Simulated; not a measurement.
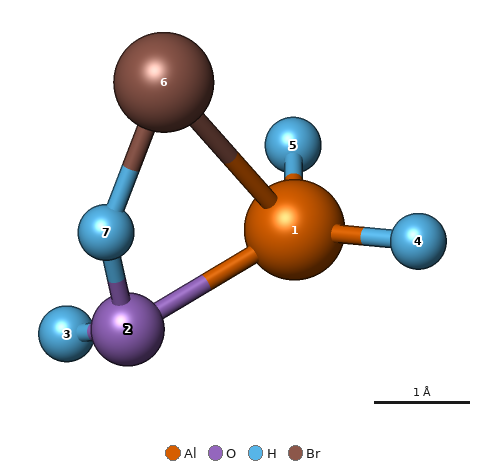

Fig. 1: The starting structure (ball-and-stick view, seen at a tilt; atoms are numbered from 1 in the order of the input). Sticks mark near contacts. Bond lengths as drawn: Al–Br 2.71 Å, Al–H 1.56 Å, Al–O 2.13 Å, Br–H 1.75 Å and H–O 1.01 to 1.26 Å.

# Run report: AlH4BrO, geometry relaxation

The run: geometry relaxation of AlH4BrO. Method and program: RKS PBE/def2-SVP.

The input holds or restrains some coordinates. It belongs to a series of runs on one base structure; here: pulled along the bonds that form and break, towards end B. Figures and captions count atoms from 1; the log counts them from 0 in places.

Input:
```yaml
crystal:
  periodic: [false, false, false]
  atoms:
    - { symbol: Al, position_ang: [0.0, 0.0, 0.0] }
    - { symbol: O, position_ang: [0.0, 0.0, 2.13] }
    - { symbol: H, position_ang: [-0.9095, -0.2814, 2.4671] }
    - { symbol: H, position_ang: [1.351, 0.0, -0.78] }
    - { symbol: H, position_ang: [-1.351, 0.0, -0.78] }
    - { symbol: Br, position_ang: [0.1215, 2.5689, 0.8545] }
    - { symbol: H, position_ang: [0.0592, 1.2514, 2.0086] }
basis:
  gaussian: { orbitals: def2-SVP }
hamiltonian:
  xc: pbe
relax:
  f_tol: 0.15
  max_steps: 25
  restrain:
    - { distance: [0, 5], at: 2.41, k: 30.0 }
    - { distance: [6, 1], at: 1.01, k: 30.0 }
    - { distance: [0, 1], at: 2.98, k: 30.0 }
    - { distance: [6, 5], at: 2.75, k: 30.0 }
output:
  orbitals: {}
```

Launched with:
```bash
dft run input.yaml --threads 2 --pin off --max-ram 3072MiB --backend cpu --events-out ev --progress --plain --runs-dir out
```

The program's output:
```
The last accepted step is kept in [file] (removed where the run ends without a failure and the disk answers)
Engine: dft, aarch64-unknown-linux-gnu
Functional definition: PBE
  parameter kappa = 0.804
  parameter beta = 0.06672455060314922
  exchange = pbe_x(kappa = kappa, mu = beta*pi^2/3)
  correlation = pbe_c(beta = beta)
913 factors; their error is unknown
mean field evaluation 1: about -78722.7662 eV, gradient 5.0e1 eV
mean field evaluation 2: about -78695.2580 eV, gradient 1.2e2 eV
mean field evaluation 4: about -78727.4978 eV, gradient 6.2e0 eV
mean field evaluation 8: about -78727.5441 eV, gradient 1.3e-1 eV
mean field evaluation 16: about -78727.5442 eV, gradient 1.6e-5 eV
mean field -78727.54415392 eV, -2893.1838842106 hartree, gradient 1.6e-5 eV, S^2 0.000000; 0 other end points of the search recorded, 0 dependent functions left out
the calculation of the forces begins
reference -78727.54419012 eV, -2893.1838855407 hartree; 30, 30 occupied and 54, 54 virtual orbitals, 913 factors
relax step   1: F+E_penalty+E_count = -78727.54415392 eV  Δ(F+E_penalty+E_count) = +0.000e0 eV  max|allowed force component| = 1.914e0 eV/Å  E_restraint = 28.03703315 eV  max|allowed force component, restraints' pulls added| = 3.139e1 eV/Å  Δτ_max = 0.0000 Å  (25 SCF iters, accepted)
  distance Al 0 - Br 5 = 2.7100 Å
  distance H 6 - O 1 = 1.2587 Å
  distance Al 0 - O 1 = 2.1300 Å
  distance H 6 - Br 5 = 1.7526 Å
these checks for a lower state are left out or cut short: starts, cluster_reference, orbital_swaps, neighbouring_geometries, increment
913 factors; their error is unknown
mean field -78727.61138460 eV, -2893.1863548925 hartree, gradient 5.7e-6 eV, S^2 0.000000; 0 other end points of the search recorded, 0 dependent functions left out
the calculation of the forces begins
reference -78727.61142067 eV, -2893.1863562181 hartree; 30, 30 occupied and 54, 54 virtual orbitals, 913 factors
relax step   2: F+E_penalty+E_count = -78727.61138460 eV  Δ(F+E_penalty+E_count) = -6.723e-2 eV  max|allowed force component| = 2.423e0 eV/Å  E_restraint = 12.88544554 eV  max|allowed force component, restraints' pulls added| = 1.930e1 eV/Å  Δτ_max = 0.1949 Å  (34 SCF iters, accepted)
  distance Al 0 - Br 5 = 2.6633 Å
  distance H 6 - O 1 = 1.1112 Å
  distance Al 0 - O 1 = 2.3830 Å
  distance H 6 - Br 5 = 2.0956 Å
these checks for a lower state are left out or cut short: starts, cluster_reference, orbital_swaps, neighbouring_geometries, increment
913 factors; their error is unknown
mean field evaluation 32: about -78727.7527 eV, gradient 1.9e-5 eV
mean field -78727.75270360 eV, -2893.1915482697 hartree, gradient 1.9e-5 eV, S^2 0.000000; 0 other end points of the search recorded, 0 dependent functions left out
the calculation of the forces begins
reference -78727.75274066 eV, -2893.1915496317 hartree; 30, 30 occupied and 54, 54 virtual orbitals, 913 factors
relax step   3: F+E_penalty+E_count = -78727.75270360 eV  Δ(F+E_penalty+E_count) = -1.413e-1 eV  max|allowed force component| = 2.547e0 eV/Å  E_restraint = 3.78354434 eV  max|allowed force component, restraints' pulls added| = 8.908e0 eV/Å  Δτ_max = 0.1907 Å  (32 SCF iters, accepted)
  distance Al 0 - Br 5 = 2.5569 Å
  distance H 6 - O 1 = 0.9813 Å
  distance Al 0 - O 1 = 2.6439 Å
  distance H 6 - Br 5 = 2.4081 Å
these checks for a lower state are left out or cut short: starts, cluster_reference, orbital_swaps, neighbouring_geometries, increment
913 factors; their error is unknown
mean field -78727.94905686 eV, -2893.1987641192 hartree, gradient 6.1e-6 eV, S^2 0.000000; 0 other end points of the search recorded, 0 dependent functions left out
the calculation of the forces begins
reference -78727.94909435 eV, -2893.1987654968 hartree; 30, 30 occupied and 54, 54 virtual orbitals, 913 factors
relax step   4: F+E_penalty+E_count = -78727.94905686 eV  Δ(F+E_penalty+E_count) = -1.964e-1 eV  max|allowed force component| = 1.569e0 eV/Å  E_restraint = 0.26827047 eV  max|allowed force component, restraints' pulls added| = 2.778e0 eV/Å  Δτ_max = 0.1945 Å  (28 SCF iters, accepted)
  distance Al 0 - Br 5 = 2.4174 Å
  distance H 6 - O 1 = 0.9646 Å
  distance Al 0 - O 1 = 2.8866 Å
  distance H 6 - Br 5 = 2.6661 Å
these checks for a lower state are left out or cut short: starts, cluster_reference, orbital_swaps, neighbouring_geometries, increment
913 factors; their error is unknown
mean field -78728.00052970 eV, -2893.2006557112 hartree, gradient 1.3e-5 eV, S^2 0.000000; 0 other end points of the search recorded, 0 dependent functions left out
the calculation of the forces begins
reference -78728.00056821 eV, -2893.2006571264 hartree; 30, 30 occupied and 54, 54 virtual orbitals, 913 factors
relax step   5: F+E_penalty+E_count = -78728.00052970 eV  Δ(F+E_penalty+E_count) = -5.147e-2 eV  max|allowed force component| = 1.465e0 eV/Å  E_restraint = 0.01268352 eV  max|allowed force component, restraints' pulls added| = 1.641e0 eV/Å  Δτ_max = 0.1967 Å  (32 SCF iters, accepted)
  distance Al 0 - Br 5 = 2.3917 Å
  distance H 6 - O 1 = 1.0188 Å
  distance Al 0 - O 1 = 2.9660 Å
  distance H 6 - Br 5 = 2.7655 Å
these checks for a lower state are left out or cut short: starts, cluster_reference, orbital_swaps, neighbouring_geometries, increment
913 factors; their error is unknown
mean field -78727.98458195 eV, -2893.2000696420 hartree, gradient 2.0e-5 eV, S^2 0.000000; 0 other end points of the search recorded, 0 dependent functions left out
the calculation of the forces begins
reference -78727.98462002 eV, -2893.2000710413 hartree; 30, 30 occupied and 54, 54 virtual orbitals, 913 factors
relax step   6: F+E_penalty+E_count = -78727.98458195 eV  Δ(F+E_penalty+E_count) = +1.595e-2 eV  max|allowed force component| = 7.293e-1 eV/Å  E_restraint = 0.02884305 eV  max|allowed force component, restraints' pulls added| = 5.561e-1 eV/Å  Δτ_max = 0.2000 Å  (27 SCF iters, rejected (line search))
  distance Al 0 - Br 5 = 2.3781 Å
  distance H 6 - O 1 = 0.9899 Å
  distance Al 0 - O 1 = 2.9576 Å
  distance H 6 - Br 5 = 2.7492 Å
these checks for a lower state are left out or cut short: starts, cluster_reference, orbital_swaps, neighbouring_geometries, increment
913 factors; their error is unknown
mean field -78728.05703228 eV, -2893.2027321428 hartree, gradient 1.9e-5 eV, S^2 0.000000; 0 other end points of the search recorded, 0 dependent functions left out
the calculation of the forces begins
reference -78728.05707040 eV, -2893.2027335436 hartree; 30, 30 occupied and 54, 54 virtual orbitals, 913 factors
relax step   7: F+E_penalty+E_count = -78728.05703228 eV  Δ(F+E_penalty+E_count) = -5.650e-2 eV  max|allowed force component| = 1.016e0 eV/Å  E_restraint = 0.01600415 eV  max|allowed force component, restraints' pulls added| = 6.501e-1 eV/Å  Δτ_max = 0.0971 Å  (27 SCF iters, accepted)
  distance Al 0 - Br 5 = 2.3850 Å
  distance H 6 - O 1 = 1.0018 Å
  distance Al 0 - O 1 = 2.9606 Å
  distance H 6 - Br 5 = 2.7509 Å
these checks for a lower state are left out or cut short: starts, cluster_reference, orbital_swaps, neighbouring_geometries, increment
913 factors; their error is unknown
mean field evaluation 64: about -78728.0683 eV, gradient 8.2e-2 eV
mean field -78728.06833482 eV, -2893.2031475032 hartree, gradient 1.4e-5 eV, S^2 0.000000; 0 other end points of the search recorded, 0 dependent functions left out
the calculation of the forces begins
reference -78728.06837295 eV, -2893.2031489045 hartree; 30, 30 occupied and 54, 54 virtual orbitals, 913 factors
relax step   8: F+E_penalty+E_count = -78728.06833482 eV  Δ(F+E_penalty+E_count) = -1.130e-2 eV  max|allowed force component| = 9.127e-1 eV/Å  E_restraint = 0.02009084 eV  max|allowed force component, restraints' pulls added| = 3.673e-2 eV/Å  Δτ_max = 0.0511 Å  (27 SCF iters, accepted)
```

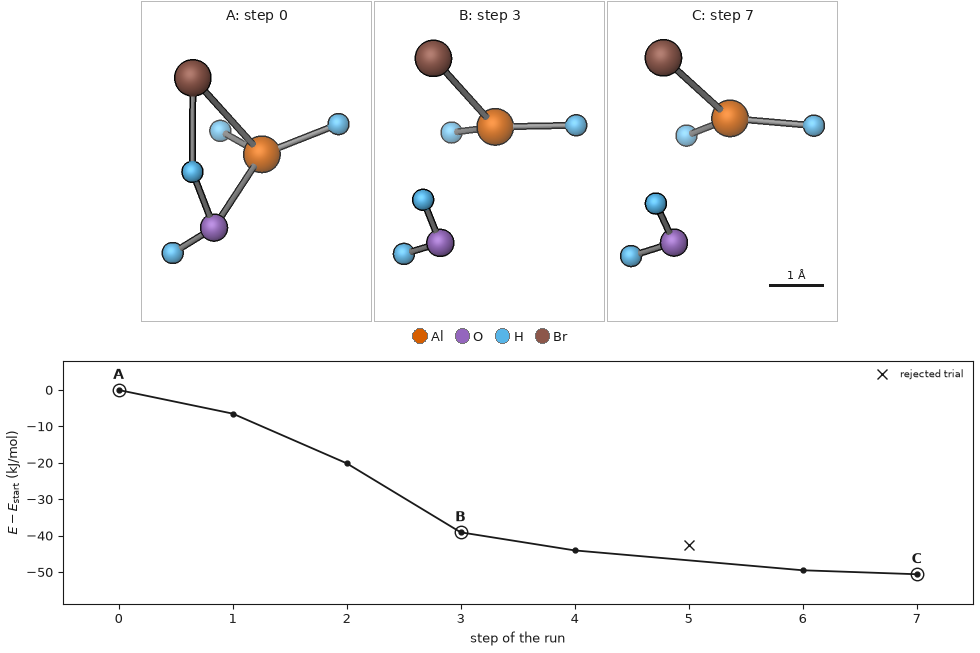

Fig. 2: Frames of the restrained relaxation (ball-and-stick view, seen at a tilt) above the curves, on which the letters mark them (the first geometry is step 0 here and step 1 in the log).

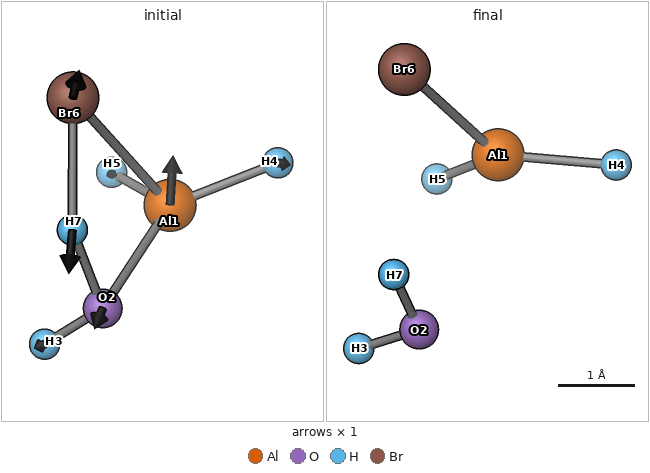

Fig. 3: Before (left) and after (right) the restrained relaxation, at one scale (ball-and-stick view, seen at a tilt). The black arrows give the displacements, at true length. The atom that moves furthest after the best rigid fit is Al1 (0.67 Å). By element the largest moves are Al 0.67 Å, H 0.61 Å, Br 0.45 Å, O 0.33 Å. Distances before and after: Br6–H7 1.753 → 2.750 Å, Al1–O2 2.130 → 2.958 Å, Al1–Br6 2.710 → 2.386 Å, O2–H7 1.259 → 0.993 Å. Bonds break: Al1–O2 (2.13 → 2.96 Å), Br6–H7 (1.75 → 2.75 Å). Among the angles that change: H4–Al1–Br6 96.8° → 116.6°, H5–Al1–Br6 101.3° → 115.1°, H3–O2–H7 110.6° → 102.2°. The energy falls by 50.6 kJ/mol in 7 geometry steps. Largest force component: 1.9 eV/Å at the start, 0.91 eV/Å at the end. The line search rejected the trial step at point 5 (counted from 0) and went back. (Atoms are counted from 1 in the order of the input.)

```
  distance Al 0 - Br 5 = 2.3859 Å
  distance H 6 - O 1 = 0.9930 Å
  distance Al 0 - O 1 = 2.9583 Å
  distance H 6 - Br 5 = 2.7505 Å
913 factors; their error is unknown
mean field -78728.06833482 eV, -2893.2031475032 hartree, gradient 1.3e-5 eV, S^2 0.000000; 1 other end points of the search recorded, 0 dependent functions left out
the calculation of the forces begins
reference -78728.06837295 eV, -2893.2031489045 hartree; 30, 30 occupied and 54, 54 virtual orbitals, 913 factors
Total energy: -78728.06837295 eV, -2893.2031489045 hartree
Atom 0 at     0.058449     0.490977    -0.453451 Å, force    -0.009373     0.546676     0.912709 eV/Å
Atom 1 at    -0.028236    -0.100801     2.443711 Å, force     0.056420     0.616396    -0.609967 eV/Å
Atom 2 at    -0.981787    -0.224992     2.617364 Å, force    -0.014079    -0.017760     0.004325 eV/Å
Atom 3 at     1.463958    -0.119896    -0.868874 Å, force    -0.001626     0.004989    -0.005935 eV/Å
Atom 4 at    -1.386236    -0.099191    -0.764212 Å, force     0.000283     0.001371    -0.004528 eV/Å
Atom 5 at     0.076853     2.706531     0.431833 Å, force    -0.006588    -0.672691    -0.288622 eV/Å
Atom 6 at     0.068200     0.886272     2.493829 Å, force    -0.025038    -0.478979    -0.007983 eV/Å
Dipole moment:    -0.275353    -0.158888     0.147349 e Å
```

Trajectory as extended XYZ (Å, eV, eV/Å), 8 frames, from step=1 to step=8:
```
7
Properties=species:S:1:pos:R:3:forces:R:3 step=1 energy=-78727.54415
Al    0.0000    0.0000    0.0000    0.2214   1.9143   1.5907
O     0.0000    0.0000    2.1300   -0.9990   0.2969  -1.3811
H    -0.9095   -0.2814    2.4671    1.1532   0.5470  -0.3002
H     1.3510    0.0000   -0.7800    0.5241  -0.5475   0.1162
H    -1.3510    0.0000   -0.7800   -0.6044  -0.4707   0.1455
Br    0.1215    2.5689    0.8545   -0.0199  -0.2586  -0.2209
H     0.0592    1.2514    2.0086   -0.2755  -1.4814   0.0499
7
Properties=species:S:1:pos:R:3:forces:R:3 step=2 energy=-78727.61138
Al    0.0055    0.0964   -0.1101    0.2329   2.4226   1.8131
O     0.0066    0.0003    2.2710    0.1106   1.3466  -1.8863
H    -0.9158   -0.2812    2.4729    0.1862   0.5202   0.1668
H     1.3637   -0.0049   -0.7849    0.9958  -0.6460  -0.1810
H    -1.3631   -0.0041   -0.7838   -0.9652  -0.5490  -0.0281
Br    0.1243    2.6303    0.7014   -0.1151  -1.1178  -0.1578
H     0.0499    1.1021    2.1335   -0.4452  -1.9765   0.2732
7
Properties=species:S:1:pos:R:3:forces:R:3 step=3 energy=-78727.75270
Al    0.0116    0.2232   -0.2288    0.1545   2.5475   1.5755
O     0.0164   -0.0035    2.4054    0.0923  -0.9681  -1.2566
H    -0.9221   -0.2746    2.4794    0.0351   0.3834   0.2315
H     1.3842   -0.0160   -0.7910    1.1952  -0.7249  -0.3119
H    -1.3812   -0.0135   -0.7861   -1.0450  -0.5865  -0.0838
Br    0.1243    2.6552    0.5526   -0.1581  -1.2446  -0.2474
H     0.0380    0.9680    2.2686   -0.2740   0.5931   0.0927
7
Properties=species:S:1:pos:R:3:forces:R:3 step=4 energy=-78727.94906
Al    0.0193    0.3814   -0.3418    0.1165   1.5695   0.8712
O     0.0162   -0.0553    2.5116    0.0056  -1.0013  -0.9095
H    -0.9346   -0.2791    2.4939   -0.0506   0.1249   0.2060
H     1.4251   -0.0482   -0.8002    0.5564  -0.5017  -0.1315
H    -1.4142   -0.0381   -0.7836   -0.4224  -0.3502   0.0633
Br    0.1204    2.6750    0.4149   -0.1395  -0.8429  -0.1372
H     0.0389    0.9032    2.4054   -0.0658   1.0017   0.0378
7
Properties=species:S:1:pos:R:3:forces:R:3 step=5 energy=-78728.00053
Al    0.0610    0.5018   -0.4916   -0.1449   0.4911   1.1133
O    -0.0013   -0.0999    2.4121   -1.2918   1.4649  -0.0560
H    -0.9728   -0.2558    2.6289    1.2014   0.0529  -0.3098
H     1.4717   -0.1414   -0.8424   -0.0396   0.0347  -0.0795
H    -1.4067   -0.0876   -0.7601    0.1691   0.0629  -0.0561
Br    0.0829    2.7102    0.4265   -0.0030  -0.6744  -0.3635
H     0.0365    0.9117    2.5268    0.1088  -1.4320  -0.2485
7
Properties=species:S:1:pos:R:3:forces:R:3 step=6 energy=-78727.98458 accepted=F
Al    0.0625    0.5398   -0.4243    0.1330   0.3331   0.6344
O    -0.0345   -0.0748    2.4671    0.2419   0.5590  -0.6654
H    -0.9621   -0.2412    2.7074   -0.2190  -0.0613   0.0235
H     1.3543   -0.1868   -0.9681    0.4029   0.1705   0.1569
H    -1.2668   -0.1494   -0.8889   -0.5561   0.0944   0.1312
Br    0.0866    2.7401    0.4776   -0.0080  -0.7293  -0.2920
H     0.0312    0.9110    2.5294    0.0053  -0.3664   0.0114
7
Properties=species:S:1:pos:R:3:forces:R:3 step=7 energy=-78728.05703
Al    0.0587    0.4945   -0.4380   -0.0405   0.5297   0.8149
O    -0.0255   -0.1247    2.4559   -0.0323   1.0156  -0.6738
H    -0.9832   -0.2276    2.6345    0.0785  -0.0401  -0.0176
H     1.4673   -0.1144   -0.8461   -0.0068  -0.0043   0.0055
H    -1.3901   -0.0849   -0.7607    0.0309  -0.0017   0.0137
Br    0.0733    2.7236    0.4099   -0.0029  -0.7091  -0.2298
H     0.0706    0.8724    2.4447   -0.0269  -0.7901   0.0871
7
Properties=species:S:1:pos:R:3:forces:R:3 step=8 energy=-78728.06834
Al    0.0584    0.4910   -0.4535   -0.0094   0.5467   0.9127
O    -0.0282   -0.1008    2.4437    0.0564   0.6164  -0.6100
H    -0.9818   -0.2250    2.6174   -0.0141  -0.0178   0.0043
H     1.4640   -0.1199   -0.8689   -0.0016   0.0050  -0.0059
H    -1.3862   -0.0992   -0.7642    0.0003   0.0014  -0.0045
Br    0.0769    2.7065    0.4318   -0.0066  -0.6727  -0.2886
H     0.0682    0.8863    2.4938   -0.0250  -0.4790  -0.0080
```

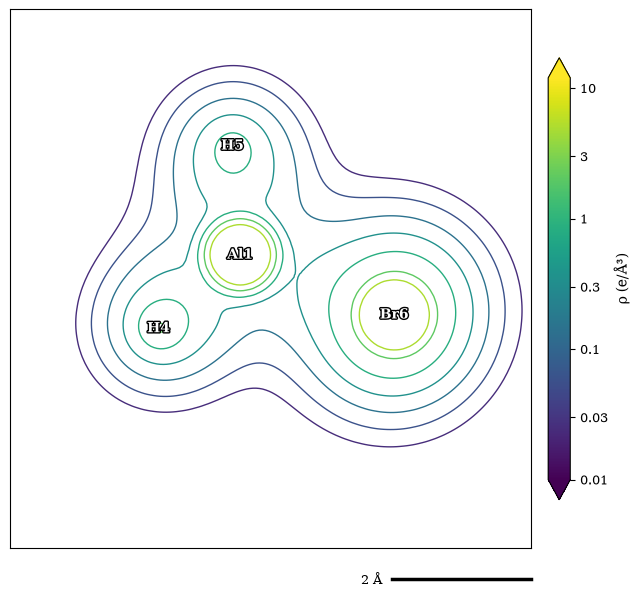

Fig. 4: Electron density on the plane of atoms H4, Al1 and Br6. Al–Br (2.39 Å): ρ is about 0.52 e/Å³ halfway. Al–H (1.59 Å): ρ is about 0.54 e/Å³ halfway.

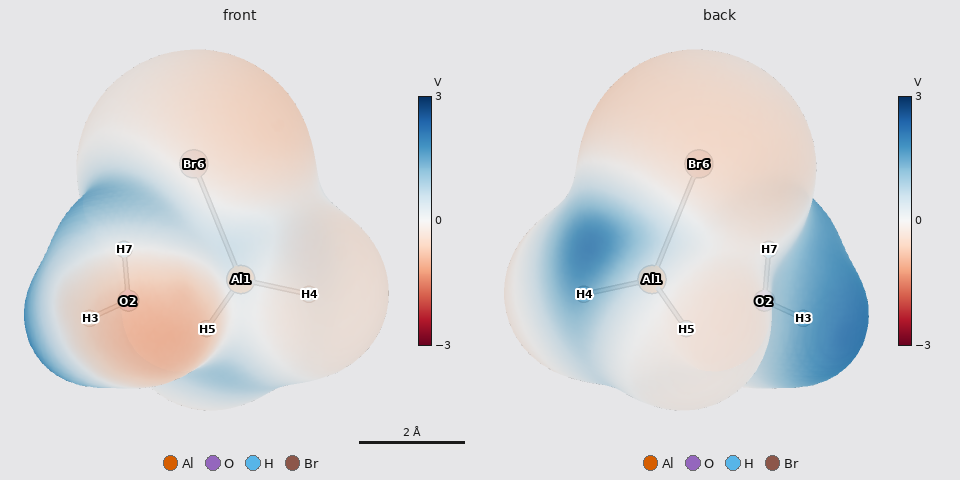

Fig. 5: The molecular electrostatic potential painted on the density surface at 0.001 e/bohr³, seen at a tilt and from behind; red is negative and blue positive. A positive charge is drawn to the negative regions and a negative charge to the positive ones.

Summary:

- outcome: converged under the restraints of the input
- total energy: −78728.0684 eV
- mean-field energy: −78728.0684 eV
- largest force (length of the vector) at the end, held atoms and coordinates included: 1.064 eV/Å
- hardware: 2 threads of Arm Neoverse V2, 24 GiB of memory available, shared host
- wall time: 11 s (CPU time 21 s)
- peak memory: 0.12 GiB
